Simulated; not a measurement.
# 6 H2O + 1 HCl in a periodic box: molecular dynamics, part 2 of 3

Purpose: to see how the packed molecules move, order and perhaps react. The start is relaxed first. Runs: 300 steps of 0.5 fs under a Langevin thermostat at 300 K; 400 steps of 0.5 fs at constant energy, with velocities drawn for 300 K. The molecules were packed at random to 0.945 g/cm³.

DFT PBE+D3(BJ), plane waves, PAW, scalar-relativistic, no spin polarisation. The steps go on from the part before.

**6. The trajectory**

One step in 12; energies are changes from step 0; msd is the mean square displacement from the start, the centre of mass held:

| time (fs) | T (K) | potential energy change (meV/atom) | msd H (Å²) | msd Cl (Å²) | msd O (Å²) |
| --- | --- | --- | --- | --- | --- |
| 0.0 | 285 | 0.0 | 0.000 | 0.000 | 0.000 |
| 6.0 | 213 | 15.3 | 0.011 | 0.000 | 0.001 |
| 12.0 | 208 | 19.1 | 0.027 | 0.001 | 0.005 |
| 18.0 | 188 | 26.4 | 0.033 | 0.002 | 0.010 |
| 24.0 | 185 | 28.4 | 0.038 | 0.002 | 0.015 |
| 30.0 | 168 | 32.3 | 0.049 | 0.003 | 0.018 |
| 36.0 | 186 | 27.9 | 0.051 | 0.005 | 0.021 |
| 42.0 | 269 | 20.9 | 0.043 | 0.008 | 0.023 |
| 48.0 | 274 | 31.4 | 0.049 | 0.011 | 0.023 |
| 54.0 | 280 | 33.9 | 0.068 | 0.014 | 0.021 |
| 60.0 | 299 | 35.4 | 0.068 | 0.016 | 0.021 |
| 66.0 | 254 | 35.9 | 0.051 | 0.018 | 0.020 |
| 72.0 | 318 | 26.0 | 0.040 | 0.020 | 0.020 |
| 78.0 | 331 | 24.4 | 0.047 | 0.024 | 0.021 |
| 84.0 | 271 | 31.3 | 0.059 | 0.026 | 0.020 |
| 90.0 | 285 | 28.1 | 0.056 | 0.026 | 0.021 |
| 96.0 | 301 | 29.3 | 0.047 | 0.026 | 0.022 |
| 102.0 | 314 | 27.4 | 0.045 | 0.030 | 0.024 |
| 108.0 | 245 | 30.9 | 0.054 | 0.037 | 0.023 |
| 114.0 | 237 | 33.2 | 0.054 | 0.042 | 0.026 |
| 120.0 | 260 | 36.2 | 0.041 | 0.044 | 0.030 |
| 126.0 | 251 | 38.1 | 0.050 | 0.048 | 0.033 |
| 132.0 | 287 | 39.3 | 0.065 | 0.054 | 0.033 |
| 138.0 | 353 | 30.7 | 0.073 | 0.060 | 0.033 |
| 144.0 | 321 | 36.5 | 0.077 | 0.064 | 0.035 |
| 150.0 | 372 | 32.1 | 0.072 | 0.076 | 0.041 |

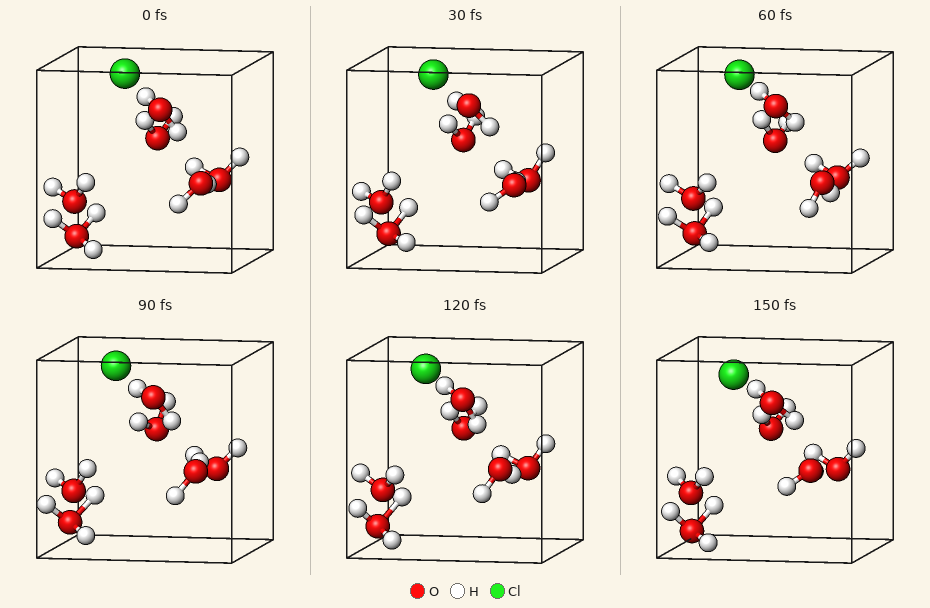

The system at six times, viewed slightly off an axis. Each atom of the cell is drawn once. Atoms are followed across the cell's faces. Sticks are the contacts of the first frame, kept unless stretched by 40 %.

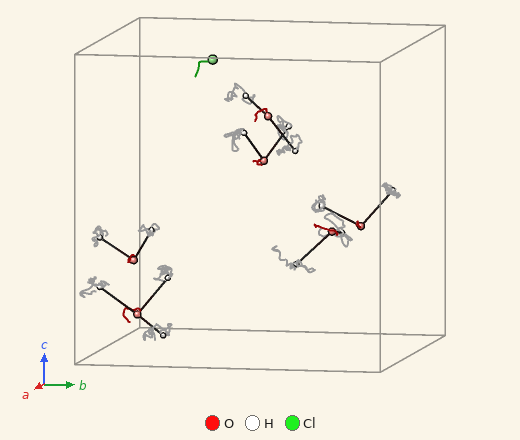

The track of every atom over the whole run, drawn from its starting place (pale balls).

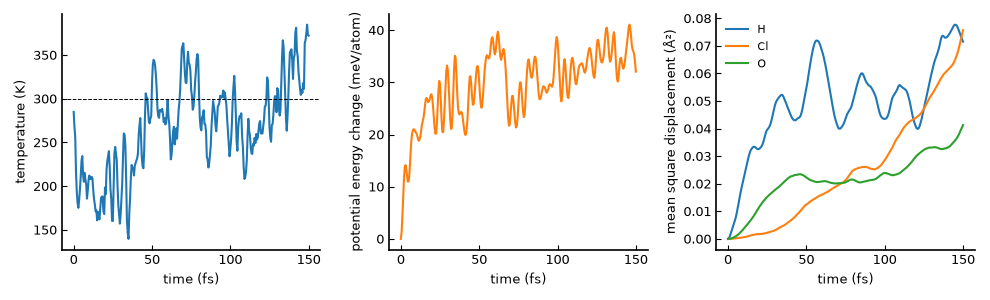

Time series of the run, each on its own scale. The dashed line is the set temperature.

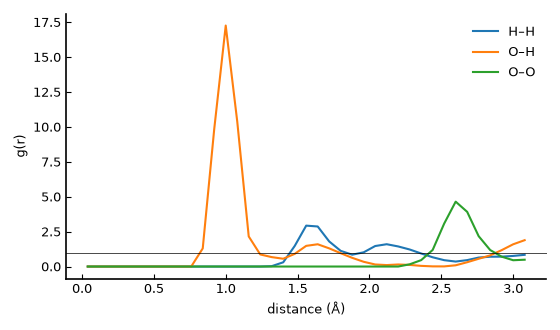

Pair distribution functions over the second half of the run, in bins of 0.08 Å, lightly smoothed, out to 3.2 Å.

First peaks of g(r) (not always the tallest), and, where a minimum follows, the mean number of second-named atoms round a first-named one up to the next minimum:

| pair | peak (Å) | height | minimum (Å) | neighbours |
| --- | --- | --- | --- | --- |
| H–H | 1.56 | 2.9 | 2.60 | 3.6 |
| O–H | 1.00 | 17.3 | 1.40 | 2.3 |
| O–O | 2.60 | 4.6 | - | - |

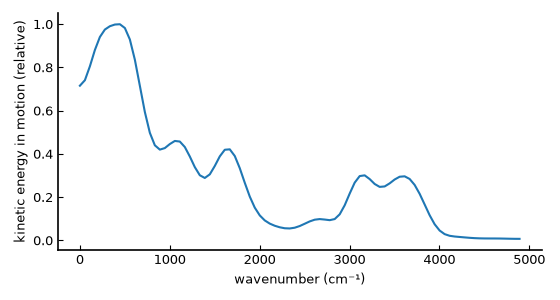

Power spectrum of the mass-weighted velocities; a run of 150 fs resolves no finer than about 440 cm⁻¹.

Maxima of the velocity power spectrum (cm⁻¹, relative height; resolution about 440 cm⁻¹): 440 (100), 1060 (46), 1670 (42), 3170 (30), 3610 (30).

**7. Frames from the trajectory**

Positions (Å) and forces (eV/Å):

```xyz
20
Lattice="6.334 0.000 0.000 0.000 6.334 0.000 0.000 0.000 6.334" Properties=species:S:1:pos:R:3:forces:R:3 pbc="T T T" time_fs=30.0 T=168 dE=0.6470
O     1.857    4.853    2.296   -0.254    1.349    2.208
H     1.516    3.958    2.576   -0.235   -0.402    0.061
H     1.755    5.387    3.176    0.050   -1.041   -1.993
O     0.790    0.078    6.674    0.304   -2.966    1.736
H     1.330   -0.615    7.319   -1.294    1.437   -1.345
H     0.017    0.561    7.430    0.014   -0.505   -0.197
O     5.185    3.624    5.053    0.545   -0.435    0.086
H     4.977    4.262    4.362   -0.188    0.482   -0.445
H     4.383    3.053    5.089   -0.107   -0.110    0.306
O     5.578    0.860    1.933   -0.152    1.436    0.462
H     5.013    0.093    2.195   -0.112   -0.667    0.263
H     6.061    1.300    2.681    0.016   -0.004   -0.104
O     0.912    2.535    3.414    0.105   -0.336    0.207
H     0.239    2.793    4.101   -0.112    0.334    0.036
H     1.671    2.203    4.012   -0.446    0.257   -0.143
O     4.461    4.942    2.454    1.488   -0.079    0.303
H     4.897    4.226    1.944   -0.603    0.366    0.079
H     3.499    4.817    2.461   -0.696   -0.402   -0.542
Cl    2.720    1.945   -0.623    0.293    0.129   -0.183
H     1.420    0.786    0.152    1.386    1.157   -0.794
20
Lattice="6.334 0.000 0.000 0.000 6.334 0.000 0.000 0.000 6.334" Properties=species:S:1:pos:R:3:forces:R:3 pbc="T T T" time_fs=60.0 T=299 dE=0.7070
O     1.864    4.819    2.383   -0.941   -0.152    0.109
H     1.453    3.967    2.772    0.387   -0.164   -0.412
H     1.456    5.475    2.976    0.383    0.271    0.022
O     0.765   -0.055    6.674    0.315   -1.770    2.034
H     1.206   -0.847    7.257   -0.774    1.445   -0.931
H     0.027    0.398    7.439    0.254    0.290   -0.416
O     5.292    3.549    5.047    0.732   -0.043    0.170
H     4.710    4.053    4.473   -0.403    0.423   -0.512
H     4.703    2.885    5.434   -0.605   -0.492    0.268
O     5.468    0.905    2.042    0.433   -0.469   -1.090
H     5.150    0.046    2.458   -0.192    0.352    0.233
H     6.022    1.467    2.626    0.401   -0.049    0.337
O     0.803    2.571    3.381   -0.344   -0.115   -0.069
H    -0.043    2.794    3.872    0.353    0.532    0.470
H     1.402    2.261    4.122    0.141    0.037   -0.019
O     4.550    4.899    2.540   -1.686    0.172   -1.040
H     5.009    4.566    1.764    0.717   -0.546   -0.303
H     3.620    4.966    2.107    0.909   -0.098    1.532
Cl    2.712    1.816   -0.636    0.053   -0.028   -0.018
H     1.561    0.581    0.162   -0.134    0.405   -0.365
20
Lattice="6.334 0.000 0.000 0.000 6.334 0.000 0.000 0.000 6.334" Properties=species:S:1:pos:R:3:forces:R:3 pbc="T T T" time_fs=90.0 T=285 dE=0.5613
O     1.739    4.773    2.328    0.219   -1.123   -0.635
H     1.272    3.947    2.684   -0.063    0.082    0.033
H     1.630    5.431    3.000   -0.321    0.931    0.996
O     0.617   -0.237    6.688    1.188    0.450    0.742
H     1.141   -0.895    7.308   -0.626    0.731   -0.625
H     0.007    0.443    7.500   -0.012   -0.510   -0.306
O     5.257    3.461    4.999   -0.299    0.361   -0.593
H     4.886    3.976    4.215    0.414   -0.460    0.668
H     4.557    2.788    5.187   -0.280    0.008    0.215
O     5.585    0.941    1.982   -0.084    0.438    0.299
H     5.027    0.214    2.310   -0.321   -0.550    0.113
H     5.983    1.467    2.757    0.401    0.024   -0.647
O     0.651    2.588    3.414    0.875   -0.699   -0.261
H     0.062    2.776    4.232    0.026    0.521    0.109
H     1.506    2.178    3.736   -0.643    0.270    0.388
O     4.454    4.668    2.566   -0.844   -1.089   -0.695
H     4.612    4.035    1.787   -0.364    1.158    1.324
H     3.453    4.577    2.746    1.248    0.177   -0.833
Cl    2.798    1.721   -0.659   -0.292   -0.260   -0.182
H     1.338    0.427    0.033   -0.222   -0.461   -0.110
20
Lattice="6.334 0.000 0.000 0.000 6.334 0.000 0.000 0.000 6.334" Properties=species:S:1:pos:R:3:forces:R:3 pbc="T T T" time_fs=120.0 T=260 dE=0.7241
O     1.582    4.781    2.332    0.590    0.544    0.213
H     1.530    3.887    2.733   -0.526   -1.068   -0.160
H     1.230    5.282    3.082    0.114    0.492    0.053
O     0.623   -0.311    6.562    0.540    2.445   -0.384
H     1.127   -0.855    7.181    0.441   -1.328    0.838
H    -0.006    0.346    7.441   -0.111    0.194   -0.555
O     5.134    3.414    4.912   -0.522    0.298   -1.351
H     4.626    3.771    4.067    0.971   -0.570    1.623
H     4.532    2.700    5.265    0.096    0.344   -0.207
O     5.643    0.926    2.018    0.658   -0.552   -1.472
H     5.372    0.143    2.508   -0.692   -0.598    0.606
H     6.286    1.453    2.585    0.390    0.537    0.538
O     0.755    2.513    3.450    0.042   -0.182    0.089
H     0.000    2.814    4.084   -0.074    0.210    0.107
H     1.465    2.212    4.081    0.166   -0.162    0.112
O     4.425    4.477    2.627   -1.172    0.430   -1.090
H     4.800    3.973    1.874   -0.212    0.127    0.275
H     3.462    4.657    2.351    1.159   -0.160    0.451
Cl    2.858    1.729   -0.751   -0.791   -0.699    0.211
H     1.408    0.318   -0.107   -1.068   -0.303    0.105
20
Lattice="6.334 0.000 0.000 0.000 6.334 0.000 0.000 0.000 6.334" Properties=species:S:1:pos:R:3:forces:R:3 pbc="T T T" time_fs=150.0 T=372 dE=0.6411
O     1.595    4.781    2.300    0.423    0.169   -0.127
H     1.356    3.922    2.761   -0.373   -0.209   -0.062
H     1.808    5.413    3.004   -0.272    0.146    0.113
O     0.684   -0.161    6.419   -0.852    0.244    0.906
H     1.122   -0.766    7.080    0.117   -0.240   -0.027
H     0.021    0.417    7.180    0.166   -0.449    0.069
O     5.341    3.432    4.832   -2.296   -0.014    0.095
H     4.776    4.046    4.219    1.100   -1.176    0.762
H     4.625    2.766    5.171    1.110    1.058   -0.597
O     5.773    0.891    1.937   -0.719   -0.253   -0.427
H     5.123    0.282    2.381    0.832    0.491   -0.228
H     6.356    1.452    2.541    0.021   -0.257    0.386
O     0.911    2.458    3.458   -0.700    0.475   -2.040
H     0.189    2.803    4.052   -0.537    0.284    0.599
H     1.709    2.329    3.999    0.697   -0.640    0.853
O     4.293    4.465    2.566   -0.766    1.907    1.271
H     4.699    3.776    2.092    0.890   -1.627   -1.210
H     3.326    4.380    2.424   -0.040    0.049   -0.353
Cl    2.793    1.646   -0.945    0.522   -0.231    0.482
H     1.374    0.512   -0.192    0.677    0.274   -0.466
```

On run 1: Against a set 300 K the second half averages 290 K with a spread of 39 K (in equilibrium 20 atoms would scatter by about 55 K, over a far longer run). Over the second half H atoms stand 0.2 Å (root mean square) from where they began, and the farthest move is 0.6 Å.

**8. Run 2**

400 steps of 0.5 fs at constant energy, with velocities drawn for 300 K, starting from the last frame of an earlier run, with new velocities.

File input.yaml:

```yaml
accuracy: low
crystal:
  lattice:
    - [6.333857, 0.0, 0.0]
    - [0.0, 6.333857, 0.0]
    - [0.0, 0.0, 6.333857]
  atoms:
    - { symbol: O, position: [0.251822, 0.75481138, 0.36312933] }
    - { symbol: H, position: [0.21407913, 0.61914566, 0.43586733] }
    - { symbol: H, position: [0.28542892, 0.85466472, 0.4743196] }
    - { symbol: O, position: [0.10802746, -0.0253603, 1.01346917] }
    - { symbol: H, position: [0.17708161, -0.1209418, 1.11772051] }
    - { symbol: H, position: [0.00338662, 0.06579763, 1.13355744] }
    - { symbol: O, position: [0.84327229, 0.54180062, 0.76286668] }
    - { symbol: H, position: [0.75410855, 0.63880546, 0.66610994] }
    - { symbol: H, position: [0.7301304, 0.43671546, 0.81648199] }
    - { symbol: O, position: [0.91139256, 0.14072012, 0.30573165] }
    - { symbol: H, position: [0.80886286, 0.04452957, 0.3759442] }
    - { symbol: H, position: [1.00344965, 0.22931389, 0.4012623] }
    - { symbol: O, position: [0.14389941, 0.3880939, 0.5460036] }
    - { symbol: H, position: [0.02982013, 0.44258314, 0.63977541] }
    - { symbol: H, position: [0.26977032, 0.36777195, 0.63130407] }
    - { symbol: O, position: [0.67771796, 0.704913, 0.40518002] }
    - { symbol: H, position: [0.74195447, 0.59617572, 0.33029694] }
    - { symbol: H, position: [0.52504883, 0.69158619, 0.38271997] }
    - { symbol: Cl, position: [0.4409551, 0.25983942, -0.14912955] }
    - { symbol: H, position: [0.21699792, 0.08084737, -0.0303535] }
basis:
  ecutwfc: 420.0
kpoints:
  mp_grid: { grid: [1, 1, 1] }
hamiltonian:
  xc: pbe
  dispersion: d3bj
scf:
  occupations: { method: fermi_dirac, width: 0.02 }
  lower_state_search: "off"
md:
  timestep: 0.5
  n_steps: 400
  ensemble: nve
  temperature: 300.0
  initial_velocities: maxwell_boltzmann
  seed: 114976
```

Command:

```console
$ dft run input.yaml --threads 1 --pin off --max-ram 3072MiB --backend cpu --events-out ev --progress --plain --runs-dir out
```

Standard output, cut to the lines that bear on the results:

```text
Warning: md: disabling space-group detection — thermal motion breaks the input geometry's symmetry, so no spatial operation reduces the k-mesh or symmetrises the density; time reversal is kept, so that k and −k are solved as one point where they differ and the mesh holds both, and exact [...]
Warning: RAYON_NUM_THREADS=1 ignored (pool sized by the plan → 1); use --threads N
[...]
Pseudopotentials: kind: paw
Pseudopotential: O, paw, valence charge 6, recommended cutoff 420 eV (normal), O.paw
Pseudopotential: H, paw, valence charge 1, recommended cutoff 420 eV (normal), H.paw
[...]
md step     8: t =     4.00 fs  T =   266.3 K  F+E_penalty+E_count = -4694.60917165 eV  E_kin = 0.653975 eV  conserved = -4693.95519658 eV  (4 SCF iters)
[...]
md step    12: t =     6.00 fs  T =   263.1 K  F+E_penalty+E_count = -4694.60285988 eV  E_kin = 0.646253 eV  conserved = -4693.95660684 eV  (4 SCF iters)
[...]
md step    15: t =     7.50 fs  T =   230.4 K  F+E_penalty+E_count = -4694.52066433 eV  E_kin = 0.565764 eV  conserved = -4693.95490057 eV  (4 SCF iters)
md step    16: t =     8.00 fs  T =   223.9 K  F+E_penalty+E_count = -4694.50412317 eV  E_kin = 0.549881 eV  conserved = -4693.95424224 eV  (4 SCF iters)
```

**9. The log goes on: dynamics from the last frame of the run before**

Output, continued, cut to the lines that bear on the results:

```text
md step    17: t =     8.50 fs  T =   226.8 K  F+E_penalty+E_count = -4694.51108146 eV  E_kin = 0.556925 eV  conserved = -4693.95415600 eV  (4 SCF iters)
[...]
md step    31: t =    15.50 fs  T =   318.4 K  F+E_penalty+E_count = -4694.73999199 eV  E_kin = 0.781962 eV  conserved = -4693.95802995 eV  (4 SCF iters)
[...]
  atom   4  O      0.49334786    -0.77119344    -0.00664645
  atom   5  H      0.13031106     0.35048640    -0.47511075
  atom   6  H      0.60552578     0.32507810     0.33417420
  atom   7  O     -0.81495752    -1.23052432     0.72678896
  atom   8  H     -0.28399101     0.66804167    -0.79564503
[...]
--- MD trajectory: 400 steps, t = 0.0 → 200.0 fs ---
  final state: T = 318.9 K   F+E_penalty+E_count = -4694.74099749 eV   E_kin = 0.783306 eV
  conserved energy: peak-to-peak 5.868e-3 eV (2.934e-4 eV/atom) over 200.0 fs
```

Run time: 6.7 min. Hardware: 1 thread of Intel Xeon at 2.80GHz (Skylake/Cascade Lake), shared host; peak memory 0.41 GiB.

**10. What the atoms did**

One step in 21; energies are changes from step 0; msd is the mean square displacement from the start, the centre of mass held:

| time (fs) | T (K) | potential energy change (meV/atom) | total energy change (meV/atom) | msd H (Å²) | msd Cl (Å²) | msd O (Å²) |
| --- | --- | --- | --- | --- | --- | --- |
| 0.0 | 300 | 0.0 | 0.00 | 0.000 | 0.000 | 0.000 |
| 10.5 | 292 | 0.9 | -0.08 | 0.041 | 0.003 | 0.002 |
| 21.0 | 294 | 0.6 | -0.07 | 0.097 | 0.014 | 0.007 |
| 31.5 | 267 | 4.0 | -0.04 | 0.122 | 0.032 | 0.016 |
| 42.0 | 283 | 2.1 | 0.02 | 0.125 | 0.053 | 0.029 |
| 52.5 | 220 | 9.9 | 0.07 | 0.153 | 0.075 | 0.044 |
| 63.0 | 257 | 5.3 | 0.02 | 0.134 | 0.097 | 0.063 |
| 73.5 | 288 | 1.4 | 0.01 | 0.161 | 0.118 | 0.077 |
| 84.0 | 219 | 10.0 | 0.10 | 0.221 | 0.137 | 0.088 |
| 94.5 | 234 | 8.1 | 0.06 | 0.201 | 0.158 | 0.103 |
| 105.0 | 273 | 3.2 | -0.07 | 0.155 | 0.178 | 0.115 |
| 115.5 | 284 | 1.9 | 0.01 | 0.154 | 0.196 | 0.118 |
| 126.0 | 276 | 2.9 | 0.01 | 0.173 | 0.211 | 0.119 |
| 136.5 | 334 | -4.3 | -0.15 | 0.205 | 0.221 | 0.122 |
| 147.0 | 323 | -2.9 | -0.07 | 0.241 | 0.225 | 0.132 |
| 157.5 | 282 | 2.3 | -0.01 | 0.264 | 0.223 | 0.148 |
| 168.0 | 223 | 9.5 | 0.05 | 0.299 | 0.217 | 0.163 |
| 178.5 | 253 | 5.8 | 0.01 | 0.261 | 0.205 | 0.183 |
| 189.0 | 300 | 0.0 | 0.00 | 0.262 | 0.188 | 0.196 |
| 199.5 | 319 | -2.4 | -0.09 | 0.304 | 0.170 | 0.209 |
| 200.0 | 319 | -2.4 | -0.10 | 0.306 | 0.169 | 0.209 |

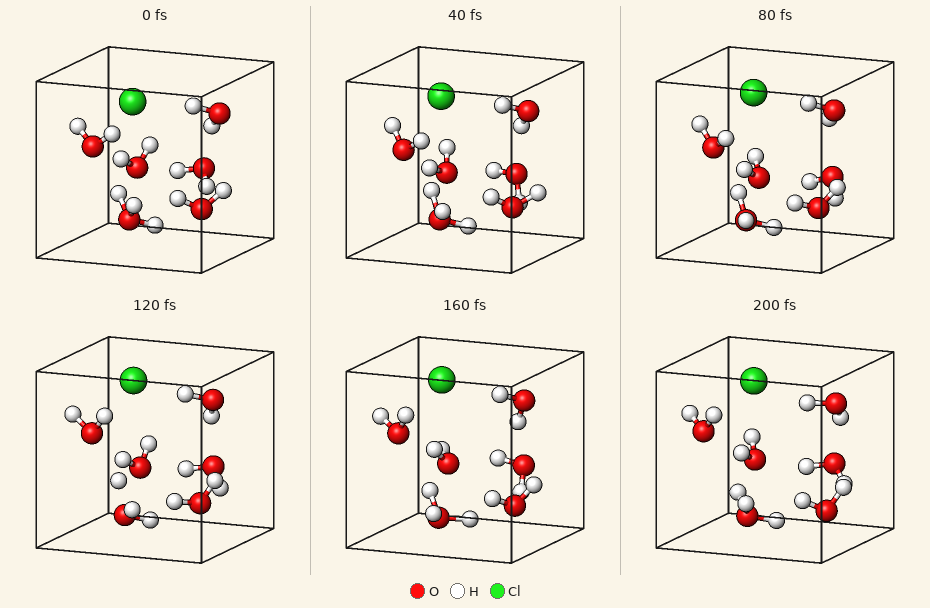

Six frames of the run, seen slightly off an axis. Each atom of the cell is drawn once. Atoms are followed across the cell's faces. Sticks join atoms within a bonding distance in each frame.

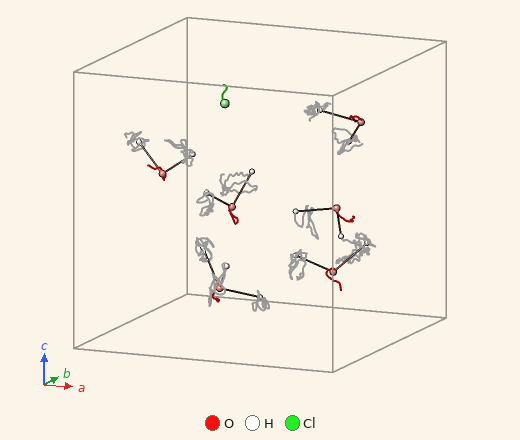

The track of every atom over the whole run, drawn from its starting place (pale balls).

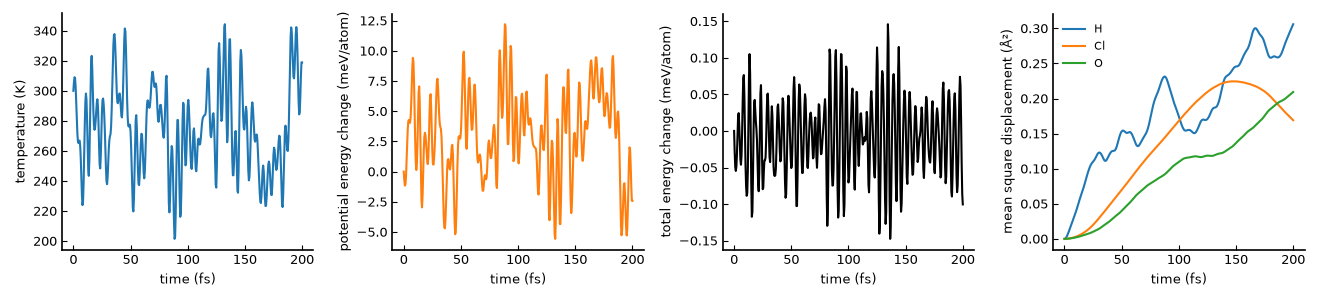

Traces against time; each panel has its own scale.

Bonds that form or break, judged by distance (formed within 1.15 times the sum of covalent radii and held on average over 12 fs, broken when stretched by half; pairs already stretched at the start don't count as bonds):

| time (fs) | bond | event |
| --- | --- | --- |
| 20.0 | O4–H6 | forms |

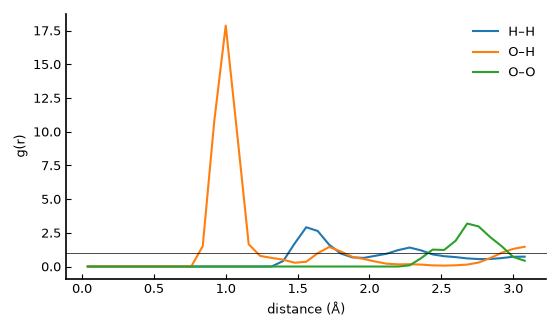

Pair distribution functions over the second half of the run, in bins of 0.08 Å, lightly smoothed, out to 3.2 Å.

First peaks of g(r) (not always the tallest), and, where a minimum follows, the mean number of second-named atoms round a first-named one up to the next minimum:

| pair | peak (Å) | height | minimum (Å) | neighbours |
| --- | --- | --- | --- | --- |
| H–H | 1.56 | 2.9 | 1.96 | 1.5 |
| O–H | 1.00 | 17.9 | 1.48 | 2.3 |
| O–O | 2.68 | 3.2 | - | - |

(Part 2 of 3 ends here.)
